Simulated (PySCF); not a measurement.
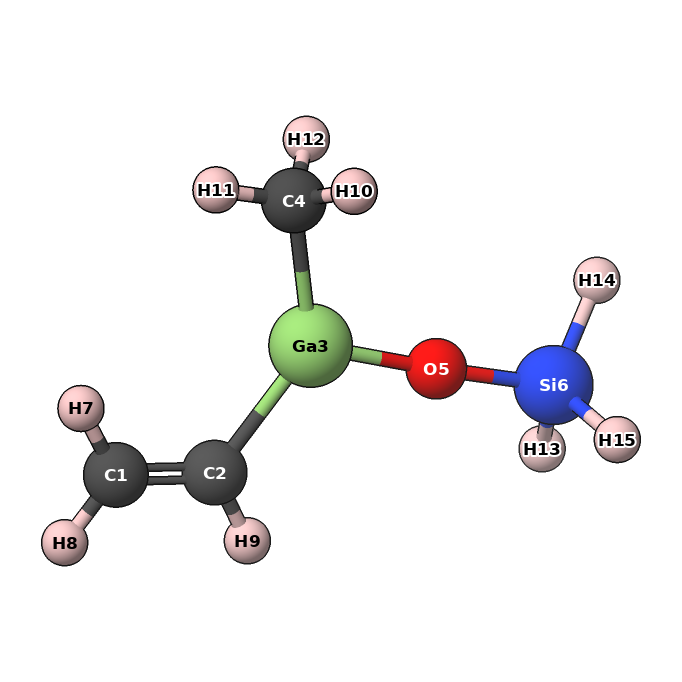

The geometry was computed by an optimisation with GFN2-xTB. No frequency run is at hand to confirm it as a minimum. Properties computed with B3LYP/pcJ-1 (pcSseg-1 on Ga) indirect spin-spin coupling, non-relativistic, gas phase (PySCF 2.14.0). Isotopes: 13C, 1H, 17O, 29Si.

Give the spin–spin coupling constants of these pairs, with the number of bonds between them: O5/Si6, Si6/H15, Si6/H14, C2/Si6.

```
    pair  bonds apart  J (Hz)
 O5, Si6            1   −16.0
Si6, H15            1  −225.3
Si6, H14            1  −223.8
 C2, Si6            3    −1.0
```

The geometry is semi-empirical. Around Ga, Si such bond lengths and angles can be off by a tenth of an ångström or more and by several degrees, and values that hang on the shape move with them.

Time and hardware: the PySCF run behind this (15 atoms in its input) took 79 s of wall time on one thread of Arm Neoverse V1, with a peak memory of 1.1 GiB. The host was shared with other jobs, which can slow a run.
